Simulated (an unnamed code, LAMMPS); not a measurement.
# Molecular dynamics of a frame of liquid K2Si2O5 from 1350 K, run at 400 K (117 atoms), part 2 of 3

Wanted: a short trajectory of a frame of liquid K2Si2O5 from 1350 K, run at 400 K (117 atoms) with its pair distributions.

unnamed code; Kohn-Sham DFT, PBE, PAW (set soft_2), plane waves.

The cell: 26 K, 65 O and 26 Si. The starting topology of bonds comes from the classical model. The cell was made at 1350 K but the dynamics is set to 400 K: the trajectory isn't one at 1350 K. Only the Γ point is sampled, in a cell whose shortest periodic width is 13 Å.

So far. Step 3 (Single point at the start): The r.m.s. force component of 2.5 eV/Å sets the starting point.

## 4. Dynamics started at 400 K

A Nosé–Hoover thermostat steers the temperature while disturbing the dynamics little. The time step is 1.0 fs.

Contents of input.yaml:

```yaml
crystal:
  lattice:
    - [12.7679, 0.0, 0.0]
    - [0.0, 12.7679, 0.0]
    - [0.0, 0.0, 12.7679]
  atoms:
    [... the 117 atom lines of step 3 ...]
kpoints:
  mp_grid: { grid: [1, 1, 1] }
hamiltonian:
  xc: pbe
scf:
  occupations: { method: fermi_dirac, width: 0.116 }
output:
  forces: true
md:
  timestep: 1.0
  n_steps: 110
  ensemble: nvt_nose_hoover
  temperature: 400
  initial_velocities: maxwell_boltzmann
  seed: 7465
```

Run with:

```
$ dft run input.yaml --threads 4 --pin off --max-ram 8192MiB --backend cpu --events-out ev --progress --plain --runs-dir out
```

Numbers of over 12 decimals in the logs are rounded to 6 here.

The program printed:

```text
Warning: md: disabling space-group detection — thermal motion breaks the input geometry's symmetry, so no spatial operation reduces the k-mesh or symmetrises the density; time reversal is kept, so that k and −k are solved as one point where they differ and the mesh holds both, and exact exchange and, on two spinor components, a DFT+U term hold to it where the run has them: [...]
[...]
Crystal: 117 atoms, lattice volume = 2081.414 Å³
Basis set: ecut = 420 eV, 40651 PW (Γ), exchange–correlation on 180×180×180 points (8 copies of the dense FFT grid, shifted against one another)
Bands: 485, of which v1, the nominal top of the filled ones, is band 364 counted from 1 (363 counted from 0)
Symmetry: 1 space group operations
k-points: 1
[...]
SCF iter   1: F=—  HF=-93480.541450 eV  |F-HF|=—  |Δ(HF+E_count)|=         —  Δρ=2.89e-3  dr2=3.89e-1  ethr=1.77e-3  ⟨swp⟩=8.0  Hψ=2472  notcnv=0  defer=73
[...]
SCF iter  12: F=-93480.461918 eV  HF=-93480.461918 eV  |F-HF|=1.03e-8  |Δ(HF+E_count)|=   1.04e-7  Δρ=1.55e-6  dr2=4.47e-8  ethr=1.37e-11  ⟨swp⟩=4.0  Hψ=1491  notcnv=0
SCF 1 converged in 12 iterations: F = -93480.461918 eV  dr2 = 4.47e-8
[...]
md step     0: t =     0.00 fs  T =   400.0 K  F+E_penalty+E_count = -93480.46191798 eV  E_kin = 5.997664 eV  conserved = -93474.46425403 eV  (12 SCF iters)
[...]
md step     1: t =     1.00 fs  T =   396.5 K  F+E_penalty+E_count = -93480.41005332 eV  E_kin = 5.945648 eV  conserved = -93474.46440674 eV  (9 SCF iters)
[...]
md step     2: t =     2.00 fs  T =   453.1 K  F+E_penalty+E_count = -93481.26894312 eV  E_kin = 6.793189 eV  conserved = -93474.47574273 eV  (9 SCF iters)
md step     3: t =     3.00 fs  T =   558.0 K  F+E_penalty+E_count = -93482.86088030 eV  E_kin = 8.366577 eV  conserved = -93474.49404384 eV  (9 SCF iters)
md step     4: t =     4.00 fs  T =   692.3 K  F+E_penalty+E_count = -93484.89536325 eV  E_kin = 10.380514 eV  conserved = -93474.51350998 eV  (10 SCF iters)
md step     5: t =     5.00 fs  T =   835.2 K  F+E_penalty+E_count = -93487.05651287 eV  E_kin = 12.522495 eV  conserved = -93474.52966405 eV  (6 SCF iters)
md step     6: t =     6.00 fs  T =   968.5 K  F+E_penalty+E_count = -93489.07368230 eV  E_kin = 14.522370 eV  conserved = -93474.54045600 eV  (4 SCF iters)
md step     7: t =     7.00 fs  T =  1079.7 K  F+E_penalty+E_count = -93490.75708537 eV  E_kin = 16.188742 eV  conserved = -93474.54576088 eV  (4 SCF iters)
md step     8: t =     8.00 fs  T =  1161.5 K  F+E_penalty+E_count = -93492.00380450 eV  E_kin = 17.416285 eV  conserved = -93474.54643184 eV  (4 SCF iters)
md step     9: t =     9.00 fs  T =  1212.2 K  F+E_penalty+E_count = -93492.78730227 eV  E_kin = 18.176259 eV  conserved = -93474.54362149 eV  (5 SCF iters)
md step    10: t =    10.00 fs  T =  1233.8 K  F+E_penalty+E_count = -93493.14040614 eV  E_kin = 18.499947 eV  conserved = -93474.53849295 eV  (10 SCF iters)
md step    11: t =    11.00 fs  T =  1231.2 K  F+E_penalty+E_count = -93493.13691783 eV  E_kin = 18.460372 eV  conserved = -93474.53209765 eV  (5 SCF iters)
md step    12: t =    12.00 fs  T =  1210.8 K  F+E_penalty+E_count = -93492.87438459 eV  E_kin = 18.154991 eV  conserved = -93474.52528796 eV  (4 SCF iters)
md step    13: t =    13.00 fs  T =  1179.9 K  F+E_penalty+E_count = -93492.45961065 eV  E_kin = 17.690994 eV  conserved = -93474.51868315 eV  (4 SCF iters)
md step    14: t =    14.00 fs  T =  1145.4 K  F+E_penalty+E_count = -93491.99756128 eV  E_kin = 17.173887 eV  conserved = -93474.51272847 eV  (4 SCF iters)
md step    15: t =    15.00 fs  T =  1113.7 K  F+E_penalty+E_count = -93491.58301386 eV  E_kin = 16.698803 eV  conserved = -93474.50781710 eV  (5 SCF iters)
md step    16: t =    16.00 fs  T =  1090.0 K  F+E_penalty+E_count = -93491.29345130 eV  E_kin = 16.343178 eV  conserved = -93474.50436371 eV  (5 SCF iters)
md step    17: t =    17.00 fs  T =  1077.7 K  F+E_penalty+E_count = -93491.18220163 eV  E_kin = 16.159885 eV  conserved = -93474.50275459 eV  (4 SCF iters)
md step    18: t =    18.00 fs  T =  1078.5 K  F+E_penalty+E_count = -93491.27249985 eV  E_kin = 16.171488 eV  conserved = -93474.50319333 eV  (4 SCF iters)
md step    19: t =    19.00 fs  T =  1091.6 K  F+E_penalty+E_count = -93491.55468908 eV  E_kin = 16.367730 eV  conserved = -93474.50554377 eV  (4 SCF iters)
md step    20: t =    20.00 fs  T =  1114.3 K  F+E_penalty+E_count = -93491.98876778 eV  E_kin = 16.708310 eV  conserved = -93474.50928128 eV  (10 SCF iters)
md step    21: t =    21.00 fs  T =  1142.5 K  F+E_penalty+E_count = -93492.51277854 eV  E_kin = 17.131348 eV  conserved = -93474.51362467 eV  (5 SCF iters)
md step    22: t =    22.00 fs  T =  1171.5 K  F+E_penalty+E_count = -93493.05505081 eV  E_kin = 17.565577 eV  conserved = -93474.51778337 eV  (4 SCF iters)
md step    23: t =    23.00 fs  T =  1196.7 K  F+E_penalty+E_count = -93493.54677351 eV  E_kin = 17.942846 eV  conserved = -93474.52116382 eV  (4 SCF iters)
[...]
md step   103: t =   103.00 fs  T =  1083.1 K  F+E_penalty+E_count = -93502.89953130 eV  E_kin = 16.240219 eV  conserved = -93474.52934231 eV  (4 SCF iters)
md step   104: t =   104.00 fs  T =  1088.0 K  F+E_penalty+E_count = -93503.12050545 eV  E_kin = 16.313775 eV  conserved = -93474.53073664 eV  (4 SCF iters)
md step   105: t =   105.00 fs  T =  1092.9 K  F+E_penalty+E_count = -93503.34172008 eV  E_kin = 16.387365 eV  conserved = -93474.53160725 eV  (4 SCF iters)
md step   106: t =   106.00 fs  T =  1096.8 K  F+E_penalty+E_count = -93503.54819908 eV  E_kin = 16.445877 eV  conserved = -93474.53207846 eV  (4 SCF iters)
md step   107: t =   107.00 fs  T =  1099.1 K  F+E_penalty+E_count = -93503.73101901 eV  E_kin = 16.480213 eV  conserved = -93474.53243524 eV  (4 SCF iters)
md step   108: t =   108.00 fs  T =  1099.3 K  F+E_penalty+E_count = -93503.88358909 eV  E_kin = 16.483787 eV  conserved = -93474.53287135 eV  (4 SCF iters)
md step   109: t =   109.00 fs  T =  1097.1 K  F+E_penalty+E_count = -93503.99894664 eV  E_kin = 16.449916 eV  conserved = -93474.53339118 eV  (5 SCF iters)
[...]
md step   110: t =   110.00 fs  T =  1091.9 K  F+E_penalty+E_count = -93504.06974307 eV  E_kin = 16.371763 eV  conserved = -93474.53385115 eV  (9 SCF iters)
SCF converged after 9 iterations
Free energy (F): -93504.069743 eV
[...]
Internal energy: -93504.068529 eV  (E = F + TS)
E sigma→0 (E₀):  -93504.069136 eV
Entropy (-TS):   -0.001214 eV (-0.010 meV/atom)
Fermi energy:    4.842774 eV
[...]
--- Forces (eV/Å), atoms counted from 1 ---
  atom   1  K      0.51783201    -0.35072390     0.58650187
  atom   2  K     -0.00121812    -0.14266502    -0.01007515
  atom   3  K     -0.13054596    -0.09185177     0.17045980
  atom   4  K     -0.34528416     0.07328875    -0.37457782
  atom   5  K     -0.53379064    -0.39241276    -0.37475392
  atom   6  K      0.15244617     0.34844380    -0.03540827
  atom   7  K     -0.65163198    -0.26379474    -0.51724509
  atom   8  K     -0.08604928    -0.95493150     0.10335063
  atom   9  K      0.47366425    -0.16618204    -0.01285382
  atom  10  K     -0.28469125     0.35840524    -0.47143316
  atom  11  K     -1.07321693    -0.09203667    -0.14063959
  atom  12  K      0.93654589    -0.08913214    -0.22469399
  atom  13  K     -0.43394248     0.38182731    -0.37512087
  atom  14  K     -0.46135735     0.34877279     0.31450171
[...]
atom 116  Si    -0.33336977     2.23099555    -2.31400480
  atom 117  Si    -0.84868065    -2.98147574    -2.12093470
  max |Σ_I F_I| component: 1.01e-4 eV/Å
--- MD trajectory: 110 steps, t = 0.0 → 110.0 fs ---
  final state: T = 1091.9 K   F+E_penalty+E_count = -93504.06974307 eV   E_kin = 16.371763 eV
  conserved energy: peak-to-peak 8.218e-2 eV (7.024e-4 eV/atom) over 110.0 fs
```

It took 31 min on 4 threads of Arm Neoverse V2, shared host; peak memory 3.1 GiB; 2 h of CPU time.

The program notes that it switched symmetry off.

The trajectory, sampled:

| time (fs) | T (K) | potential (meV/atom) | conserved (meV/atom) |
| --- | --- | --- | --- |
| 0.0 | 400 | 0.0 | 0.00 |
| 7.0 | 1080 | -88.0 | -0.70 |
| 15.0 | 1114 | -95.1 | -0.37 |
| 22.0 | 1171 | -107.6 | -0.46 |
| 29.0 | 1148 | -112.1 | -0.48 |
| 37.0 | 1019 | -102.8 | -0.36 |
| 44.0 | 1290 | -144.2 | -0.56 |
| 51.0 | 1226 | -143.0 | -0.41 |
| 59.0 | 1359 | -169.2 | -0.59 |
| 66.0 | 1169 | -153.7 | -0.43 |
| 73.0 | 1275 | -175.9 | -0.55 |
| 81.0 | 1233 | -182.2 | -0.53 |
| 88.0 | 1137 | -179.1 | -0.51 |
| 95.0 | 1165 | -192.2 | -0.58 |
| 103.0 | 1083 | -191.8 | -0.56 |
| 110.0 | 1092 | -201.8 | -0.59 |

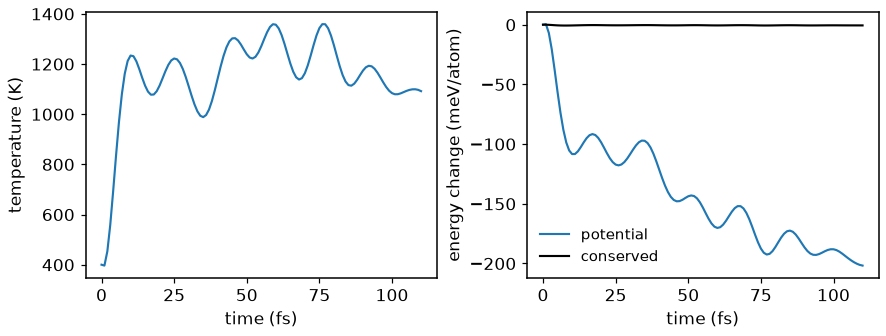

Temperature and energies against time.

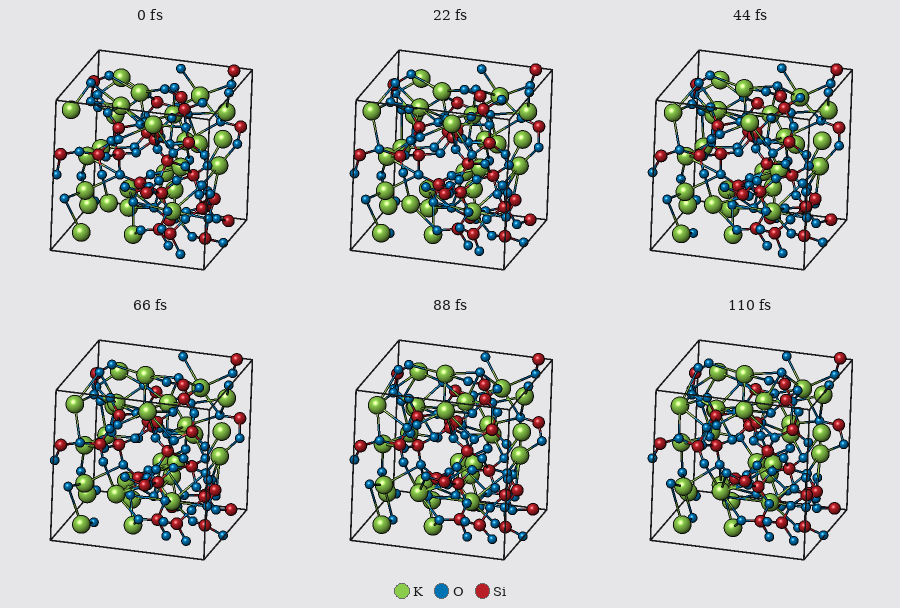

6 frames of the run. Bonds to atoms that aren't drawn are left out.

Mean square displacement from the first frame to the last: K 0.64 Å², O 0.33 Å², Si 0.21 Å².

The mean square displacement by time lag:

```
time lag (fs)   K (Å²)   O (Å²)  Si (Å²)
          1.0   7.6e-5   1.7e-4   1.0e-4
          3.0   6.9e-4  0.00157   9.2e-4
          7.0  0.00379  0.00827  0.00483
         10.0  0.00779   0.0161  0.00935
         14.0   0.0154   0.0291   0.0166
         16.0   0.0201   0.0362   0.0204
         19.0   0.0284   0.0471   0.0259
         23.0   0.0418   0.0618   0.0326
         25.0   0.0494   0.0692   0.0357
         30.0   0.0711   0.0875   0.0426
         32.0   0.0808   0.0950   0.0452
         37.0    0.108    0.114   0.0519
         39.0    0.119    0.122   0.0547
         41.0    0.131    0.131   0.0577
         46.0    0.164    0.151   0.0654
         48.0    0.177    0.159   0.0685
         52.0    0.206    0.174   0.0748
         55.0    0.229    0.185   0.0794
```

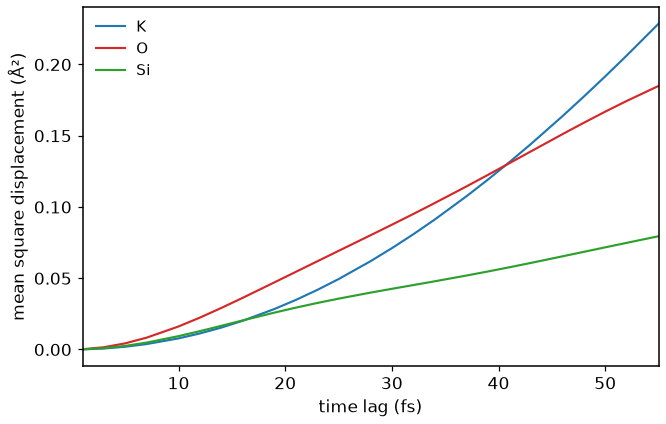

Mean square displacement against time lag.

Over the second half of 110 fs the temperature averages 1197 K, falling from about 1271 to 1094 K (means over the first and last quarter of that half). The conserved energy stays within 0.70 meV/atom, peak to peak. From first frame to last K has the largest mean square displacement, 0.64 Å² at the end; the farthest move is 1.22 Å. The mean temperature of 1197 K lies well off the 400 K of the input, so the thermostat hasn't yet brought the run to equilibrium. The count of bonds goes from 231 in the first frame to 248 in the last, by one set of cutoffs: 22 pairs passed out of them and 39 came within. The run spans 0.11 ps, too short for its means to be equilibrium values.

## 5. Local order late in the run

The g(r) is a mean over the second half; what follows it is taken at the last frame.

Bonds before and after, by the cutoffs listed below:

```csv
pair,bonds before,bonds after,mean before (Å),mean after (Å),spread before (Å),spread after (Å)
O-K,127,144,2.948,2.909,0.301,0.303
O-Si,104,104,1.633,1.666,0.102,0.084
```

Density 2.22 g/cm³, 17.79 Å³ an atom.

Mean of 15 frames. Pair distribution functions g(r), in bins of 0.2 Å:

```
r (Å)  total   O-O   O-K   O-Si   K-K  K-Si  Si-Si
 1.40   0.03  0.00  0.00   0.12  0.00  0.00   0.00
 1.60   3.48  0.00  0.00  14.16  0.00  0.00   0.00
 1.80   1.02  0.00  0.00   4.14  0.00  0.00   0.00
 2.00   0.05  0.00  0.00   0.19  0.00  0.00   0.00
 2.20   0.04  0.01  0.14   0.00  0.00  0.00   0.00
 2.40   0.45  0.61  1.05   0.00  0.00  0.00   0.00
 2.60   1.75  3.98  2.11   0.00  0.00  0.00   0.00
 2.80   1.58  3.44  1.77   0.00  0.67  0.26   0.38
 3.00   0.82  0.62  1.44   0.11  0.73  0.57   3.08
 3.20   0.88  0.28  1.02   0.38  1.71  1.38   4.52
 3.40   0.83  0.36  0.89   0.62  1.57  1.93   1.57
 3.60   0.89  0.60  0.81   0.91  1.78  1.91   0.04
 3.80   1.06  0.81  0.75   1.55  1.20  1.89   0.06
 4.00   1.15  0.80  0.98   1.87  0.98  1.31   0.33
 4.20   1.22  0.92  0.75   2.13  1.17  1.27   0.80
 4.40   0.99  0.83  0.85   1.31  1.07  0.95   1.00
 4.60   0.90  1.09  0.90   0.72  1.11  0.80   0.65
 4.80   1.04  1.31  1.18   0.62  0.68  0.84   1.46
 5.00   1.11  1.42  1.31   0.72  0.82  0.71   1.20
 5.20   1.12  1.44  1.12   0.89  1.02  0.62   1.18
 5.40   1.01  1.10  1.05   0.99  0.83  0.74   1.07
 5.60   0.89  0.72  1.06   0.89  1.14  0.72   1.10
 5.80   0.88  0.75  0.82   1.02  1.13  0.73   1.43
 6.00   0.98  0.94  0.84   1.06  1.14  1.07   1.18
 6.20   1.01  0.88  0.99   1.19  1.03  1.05   0.97
```

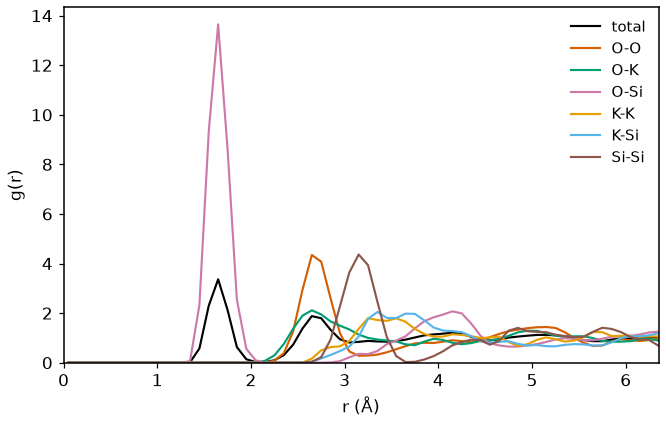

Pair distribution functions, lightly smoothed.

Bonds by pair of elements; cutoffs follow the first minimum of g(r), held within bounds set by covalent radii, and pairs that aren't listed don't count as bonded:

| pair A-B | cutoff (Å) | bonds | mean length (Å) | spread (Å) | shortest (Å) | B about A | A about B |
| --- | --- | --- | --- | --- | --- | --- | --- |
| O-K | 3.48 | 144 | 2.91 | 0.303 | 2.28 | 2.21 | 5.54 |
| O-Si | 2.16 | 104 | 1.67 | 0.084 | 1.51 | 1.6 | 4 |

How many atoms have how many bonded neighbours:

```
element  mean  2   3   4   5  6  7  8
      K  5.54  2   0   3   7  8  3  3
      O  3.81  5  19  26  13  2  0  0
     Si     4  0   0  26   0  0  0  0
```

Bond angles (no mean is given where the spread exceeds 20°):

```csv
angle,count,mean (°),spread (°)
O-K-O,357,-,-
K-O-Si,200,-,-
O-Si-O,156,109,7.6
K-O-K,139,-,-
Si-O-Si,39,142,15.1
```

Oxygen atoms by the number of network formers (Si, P, Ge, B, Al, As, Ga) bound to them:

```
network formers bound to O  O atoms  per cent
                         0        0         0
                         1       26        40
                         2       39        60
```

Network units: each former by its oxygen neighbours and how many of them bridge to another former:

| former | O neighbours | bridging O | atoms |
| --- | --- | --- | --- |
| Si | 4 | 1 | 2 |
| Si | 4 | 2 | 6 |
| Si | 4 | 3 | 8 |
| Si | 4 | 4 | 10 |

Bond length by coordination (bonds to H left out):

| element | coordination | atoms | mean bond length (Å) |
| --- | --- | --- | --- |
| K | 2 | 2 | 2.53 |
| K | 4 | 3 | 2.84 |
| K | 5 | 7 | 2.82 |
| K | 6 | 8 | 2.96 |
| K | 7 | 3 | 2.93 |
| K | 8 | 3 | 3.02 |
| O | 2 | 5 | 1.65 |
| O | 3 | 19 | 2.13 |
| O | 4 | 26 | 2.45 |
| O | 5 | 13 | 2.57 |
| O | 6 | 2 | 2.70 |

Rings of the network by King's shortest-path rule, up to 12 atoms, one path for each pair of neighbours; H, halogens, alkali and alkaline-earth atoms are left out, and the last column divides by all other atoms, bonded or not:

| ring size (atoms) | rings | per network atom |
| --- | --- | --- |
| 6 | 1 | 0.011 |
| 8 | 3 | 0.033 |
| 10 | 5 | 0.055 |
| 12 | 4 | 0.044 |

First main peaks of g(r), for some of the pairs, lie near 2.7 Å (O-O), 2.7 Å (O-K), 1.6 Å (O-Si) and 3.1 Å (Si-Si). By these cutoffs 31 % of K atoms have 6, 40 % of O atoms have 4 and all Si atoms have 4 bonded neighbours. 60 % of the oxygens bridge two formers (Si) and 40 % are non-bridging. The commonest Si unit has 4 oxygens, 4 of them shared with other formers (10 of 26 atoms). Rings of 10 atoms are the most common (38 % of those counted); sizes run from 6 to 12, where the search stops.

(Continued in part 3 of 3.)

[Logs are printed without paths, hosts, clocks, repeated set-up lines and the standing remarks that a program may print on its own settings, such as how far it seeks lower states.]

[Hosts, paths, dates, database ids (printed as entryN), source tags and the programs' standing remarks are cut or masked in the printed files.]
